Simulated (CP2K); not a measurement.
**GaBH4O (SMILES O[BH][GaH2]): PM6**

Aim: the vertical electron affinity of GaBH4O at PM6, from 2 runs. 

Program for the calculation: CP2K 2026.2.

### Step 1. Starting point

GaBH4O has 7 atoms, charge 0, and is taken as a singlet. As SMILES, `O[BH][GaH2]`. Geometry: a GFN2-xTB relaxation, a rough one for these elements and not checked as a minimum. This is one conformer, not always the lowest.

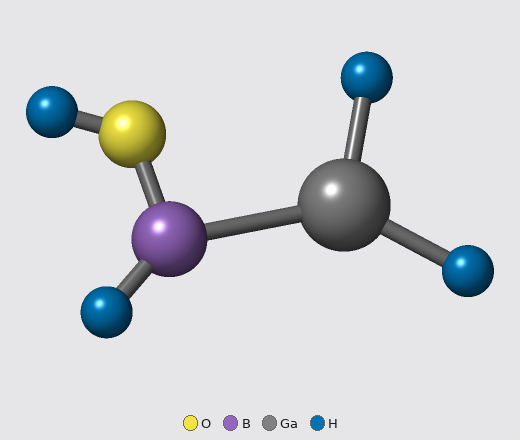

The structure, seen from a chosen angle (oxygen yellow, boron purple, gallium grey, hydrogen blue).

### Step 2. Energy and forces at PM6

File molecule.pdb:

```
HETATM    1 O    MOL A   1      -1.282   0.101  -0.443  1.00  0.00           O
HETATM    2 B    MOL A   1      -0.125  -0.407  -0.863  1.00  0.00           B
HETATM    3 Ga   MOL A   1       0.958   0.184   0.836  1.00  0.00          GA
HETATM    4 H    MOL A   1      -2.092   0.040  -0.959  1.00  0.00           H
HETATM    5 H    MOL A   1      -0.012  -0.967  -1.897  1.00  0.00           H
HETATM    6 H    MOL A   1       0.086   0.997   1.907  1.00  0.00           H
HETATM    7 H    MOL A   1       2.467   0.051   1.418  1.00  0.00           H
END
```

File molecule.inp:

```
&FORCE_EVAL
   METHOD Quickstep
   &DFT
      &QS
         METHOD PM6
         EPS_DEFAULT 1.0E-10
         &SE
            &COULOMB
               CUTOFF [angstrom] 50
               RC_RANGE [angstrom] 0
            &END COULOMB
            &EXCHANGE
               CUTOFF [angstrom] 50
               RC_RANGE [angstrom] 0
            &END EXCHANGE
         &END SE
      &END QS
      &POISSON
         PERIODIC NONE
         POISSON_SOLVER ANALYTIC
      &END POISSON
      &SCF
         SCF_GUESS ATOMIC
         EPS_SCF 1.0E-07
         MAX_SCF 150
         ADDED_MOS 2
         &DIAGONALIZATION
            ALGORITHM STANDARD
         &END DIAGONALIZATION
         &MIXING
            METHOD DIRECT_P_MIXING
            ALPHA 0.4
         &END MIXING
      &END SCF
      &PRINT
         &MOMENTS
            PERIODIC F
            REFERENCE COM
            MAX_MOMENT 1
         &END MOMENTS
         &MO ON
            ENERGIES T
            OCCUPATION_NUMBERS T
            NDIGITS 6
            &EACH
               QS_SCF 0
            &END EACH
            ADD_LAST NUMERIC
         &END MO
         &HIRSHFELD OFF
         &END HIRSHFELD
      &END PRINT
   &END DFT
   ! atoms, cell and kinds
   &SUBSYS
      ! vacuum box
      &CELL
         ABC 16.6 14 15.8
         PERIODIC NONE
      &END CELL
      &TOPOLOGY
         COORD_FILE_NAME molecule.pdb
         COORD_FILE_FORMAT PDB
         CONN_FILE_FORMAT OFF
         &CENTER_COORDINATES
         &END CENTER_COORDINATES
      &END TOPOLOGY
   &END SUBSYS
   ! extra output
   &PRINT
      &FORCES ON
      &END FORCES
   &END PRINT
&END FORCE_EVAL

&GLOBAL
   PROJECT_NAME molecule
   RUN_TYPE ENERGY_FORCE
   PRINT_LEVEL MEDIUM
&END GLOBAL
```

The run is started by

```bash
$ OMP_NUM_THREADS=1 cp2k.psmp -i molecule.inp -o molecule.out
```

The program printed:

```text
CP2K| version string:                                       CP2K version 2026.2
[...]
 GLOBAL| Method name                                                        CP2K
[...]
 GLOBAL| Run type                                                   ENERGY_FORCE
[...]
                             - Atoms:                                          7
[...]
                             - Spherical basis functions:                     16
[...]
 Number of electrons:                                                         16
[...]
     1 P_Mix/Diag. 0.40E+00    0.0     0.77907415       -13.1196259186 -1.31E+01
[...]
    21 DIIS/Diag.  0.61E-07    0.0     0.00000009       -16.9912043589  1.78E-14
  *** SCF run converged in    21 steps ***
  Core-core repulsion energy [eV]:                            590.35388093692973
  Core Hamiltonian energy [eV]:                              -738.33399399927066
  Two-electron integral energy [eV]:                         -628.74814186559377
  Electronic energy [eV]:                                   -1052.70806493206737
  Total energy [eV]:                                         -462.35418399513782
  Atomic reference energy [eV]:                               459.17902067167233
  Heat of formation [kcal/mol]:                               -73.22101149615501
[...]
 SE_DIPOLE| Moment [Debye]          1.51128041       0.43419172       1.59449314
 SE_DIPOLE| Derivative [a.u.]       0.00000000       0.00000000       0.00000000
 ENERGY| Total FORCE_EVAL ( QS ) energy [hartree]            -16.991204358896997
 FORCES| Atomic forces [hartree/bohr]
 FORCES|   Atom     x               y               z               |f|
 FORCES|      1 -2.98502953E-02  6.35782944E-03 -2.32518940E-03   3.06083099E-02
 FORCES|      2  7.28654674E-02  2.91546603E-02  9.38165067E-02   1.22314788E-01
 FORCES|      3 -2.78504783E-02 -1.67835341E-02 -4.66401412E-02   5.68563008E-02
 FORCES|      4 -1.46174586E-03  4.18314565E-04  1.36500767E-04   1.52653873E-03
 FORCES|      5  7.28185756E-03 -1.36799737E-03  7.50626026E-04   7.44716763E-03
 FORCES|      6  1.50439218E-02 -1.71606654E-02 -2.46973240E-02   3.36268617E-02
 FORCES|      7 -3.60287272E-02 -6.18607455E-04 -2.10409788E-02   4.17273849E-02
 FORCES| Sum    -8.32667268E-17  1.87350135E-16  6.93889390E-17
 FORCES| Total atomic force                                       2.16444556E-16
[...]
```

It took 0.9 s on 1 thread of Intel Xeon 6975P-C (Granite Rapids), shared host; peak memory 0.19 GiB.

### Step 3. The doublet anion

molecule.pdb is that of step 2.

File run.inp:

```
&GLOBAL
 PROJECT run
 RUN_TYPE ENERGY_FORCE
 PRINT_LEVEL MEDIUM
&END GLOBAL

&FORCE_EVAL
 METHOD Quickstep
 &DFT
  CHARGE -1
  MULTIPLICITY 2
  UKS T
  &QS
   METHOD PM6
   EPS_DEFAULT 1.0E-10
   &SE
    &COULOMB
     CUTOFF [angstrom] 50
     RC_RANGE [angstrom] 0
    &END COULOMB
    &EXCHANGE
     CUTOFF [angstrom] 50
     RC_RANGE [angstrom] 0
    &END EXCHANGE
   &END SE
  &END QS
  &POISSON
   PERIODIC NONE
   POISSON_SOLVER ANALYTIC
  &END POISSON
  &SCF
   SCF_GUESS ATOMIC
   EPS_SCF 1.0E-07
   MAX_SCF 50
   &OT ON
    MINIMIZER DIIS
    PRECONDITIONER FULL_ALL
   &END OT
   &OUTER_SCF
    EPS_SCF 1.0E-07
    MAX_SCF 5
   &END OUTER_SCF
  &END SCF
  &PRINT
   &MOMENTS
    PERIODIC F
    REFERENCE COM
    MAX_MOMENT 1
   &END MOMENTS
   &MO_CUBES
    NLUMO 5
    NHOMO -1
    WRITE_CUBE F
   &END MO_CUBES
   &HIRSHFELD OFF
   &END HIRSHFELD
  &END PRINT
 &END DFT
 &SUBSYS
  &CELL
   ABC [angstrom] 16.6 14 15.8
   PERIODIC NONE
  &END CELL
  &TOPOLOGY
   COORD_FILE_NAME molecule.pdb
   COORD_FILE_FORMAT PDB
   CONN_FILE_FORMAT OFF
   &CENTER_COORDINATES
   &END CENTER_COORDINATES
  &END TOPOLOGY
 &END SUBSYS
 &PRINT
  &FORCES ON
  &END FORCES
 &END PRINT
&END FORCE_EVAL
```

The run is started by

```bash
$ OMP_NUM_THREADS=1 cp2k.psmp run.inp > run.out
```

The program printed:

```text
CP2K| version string:                                       CP2K version 2026.2
[...]
 GLOBAL| Method name                                                        CP2K
[...]
 GLOBAL| Run type                                                   ENERGY_FORCE
[...]
                             - Atoms:                                          7
[...]
                             - Spherical basis functions:                     16
[...]
 Number of electrons:                                                          9
[...]
     1 OT DIIS     0.15E+00    0.0     0.26808283       -13.4311243706 -1.34E+01
[...]
    16 OT DIIS     0.15E+00    0.0     0.00000009       -17.0137908091 -1.20E-12
  *** SCF run converged in    16 steps ***
  Core-core repulsion energy [eV]:                            590.35388093692973
  Core Hamiltonian energy [eV]:                              -758.34532751346342
  Two-electron integral energy [eV]:                         -589.95469197036346
  Electronic energy [eV]:                                   -1053.32267349864514
  Total energy [eV]:                                         -462.96879256171542
  Atomic reference energy [eV]:                               459.17902067167233
  Heat of formation [kcal/mol]:                               -87.39422286655345
[...]
 SE_DIPOLE| Moment [Debye]          2.31839923       0.29643726       1.72223859
 SE_DIPOLE| Derivative [a.u.]       0.00000000       0.00000000       0.00000000
 *** WARNING in qs_scf_post_se.F:140 :: Printing of MO cube files not ***
 *** implemented for Semi-Empirical method.                           ***
 ENERGY| Total FORCE_EVAL ( QS ) energy [hartree]            -17.013790809105824
 FORCES| Atomic forces [hartree/bohr]
 FORCES|   Atom     x               y               z               |f|
 FORCES|      1 -5.56949274E-02  1.26579784E-02 -2.87005404E-03   5.71872937E-02
 FORCES|      2  1.02911325E-01  3.03219229E-02  1.11717221E-01   1.54889952E-01
 FORCES|      3 -3.06989656E-02 -1.95644646E-02 -5.40281617E-02   6.51478090E-02
 FORCES|      4  3.94611741E-03 -4.28130630E-04  8.06258585E-04   4.05033225E-03
 FORCES|      5  4.23515891E-03 -1.20409487E-03 -4.52558200E-04   4.42619751E-03
 FORCES|      6  1.86097604E-02 -2.13517768E-02 -3.03618422E-02   4.15218379E-02
 FORCES|      7 -4.33084685E-02 -4.31434417E-04 -2.48108633E-02   4.99138109E-02
 FORCES| Sum    -1.80411242E-16 -8.32667268E-17  6.93889390E-17
 FORCES| Total atomic force                                       2.10467073E-16
[...]
```

Wall time 1.7 s (1 thread of Intel Xeon 6975P-C (Granite Rapids), shared host); peak memory 0.18 GiB.

### Step 4. Outcome

At PM6:

| quantity | value |
| --- | --- |
| singlet GaBH4O: total energy | -16.99120 Eh |
| singlet GaBH4O: dipole moment | 2.24 D |
| singlet GaBH4O: HOMO energy | -9.73 eV |
| singlet GaBH4O: LUMO energy | -0.52 eV |
| singlet GaBH4O: HOMO–LUMO gap | 9.21 eV |
| singlet GaBH4O: heat of formation at this unrelaxed shape | -73.2 kcal/mol |
| singlet GaBH4O: largest force on an atom | 6.290 eV/Å |
| doublet anion: total energy | -17.01379 Eh |
| doublet anion: heat of formation at this unrelaxed shape | -87.4 kcal/mol |
| doublet anion: largest force on an atom | 7.965 eV/Å |
| vertical electron affinity (to the doublet anion) | 0.615 eV |

In words: At fixed nuclei the extra electron is bound by 0.61 eV (59.3 kJ/mol). The largest force (singlet GaBH4O) is 6.29 eV/Å: the shape isn't a stationary point for this species at this level. A minimal valence basis can't be trusted even for the sign of an electron affinity.
